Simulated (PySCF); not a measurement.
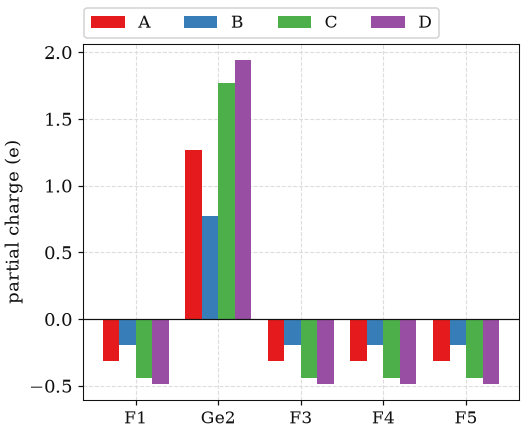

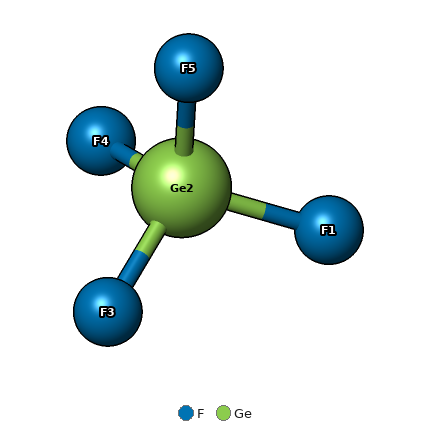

Atomic charges of GeF₄ (tetrafluorogermane), SMILES [F][Ge]([F])([F])[F], singlet by 4 schemes, PBE0/pcSseg-1 in PySCF, at a GFN2-xTB geometry (no frequency check).

The schemes are ESP fit, Hirshfeld, IAO and Mulliken. Which series is which?

A: ESP fit (Ge2 1.26 e); B: Hirshfeld (Ge2 0.77 e); C: Mulliken (Ge2 1.77 e); D: IAO (Ge2 1.94 e).

Caveats: the tight-binding geometry is rougher than a DFT one and adds to the error.

Timing: the PBE0/pcSseg-1 NMR shielding run behind this (5 atoms in its input) took 11 s (wall time) on one thread (processor not recorded).
